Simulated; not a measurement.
# Short-range order in amorphous Ge₂₉Sb₁₅S₆₉

Amorphous Ge₂₉Sb₁₅S₆₉ at 3.36 g/cm³. 113 atoms were held at 1600 K for 1.5 ps with the machine-learned potential MACE-MP-0b2 and cooled to 300 K within 9.9 ps, which gives the atoms little time to settle. After that the atoms were relaxed with r²SCAN in the fixed cell. g(r) compares the number of pairs at each distance with that of a uniform spread of atoms; distances are smeared by 0.09 Å.

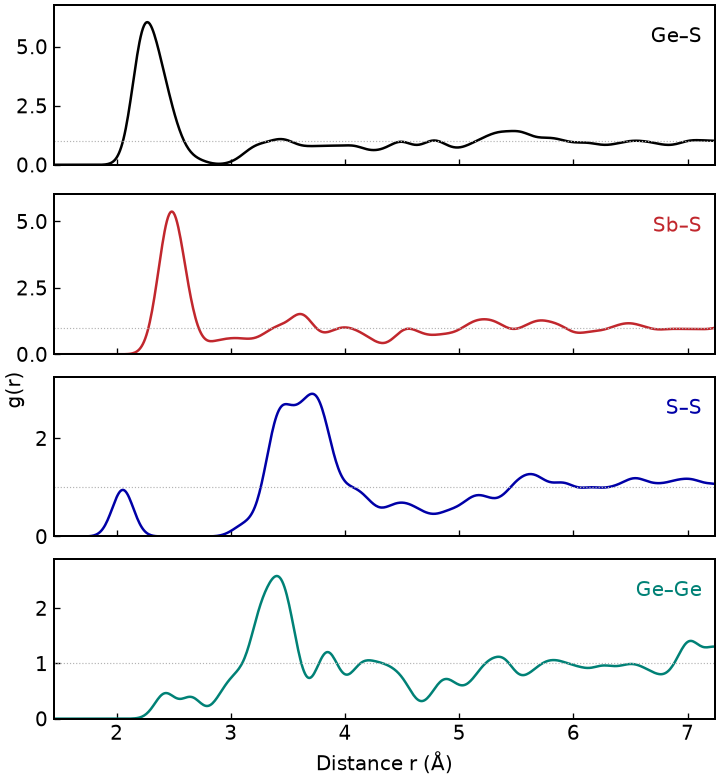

The Ge–S bonds average 2.33 Å, with a spread of 0.12 Å. Any cutoff between 2.73 and 3.03 Å counts the same neighbours: 3.28 for each Ge atom on average. g(r) of Sb–S peaks at 2.5 Å. Counted to 2.8 Å, a Sb atom has 2.8 S neighbours on average, and 0.1 Å more makes that 3.0. Beyond 7.2 Å, half the width of the box, the cell's own copies would show.

Unless a measurement is named, the values are calculated.

Measured cost: 1.8 h on 4 threads of Arm Neoverse V1, shared host (relaxation of atoms, r2SCAN, Ge29Sb15S69, 113 atoms, k-mesh 1×1×1, cutoff 500 eV).
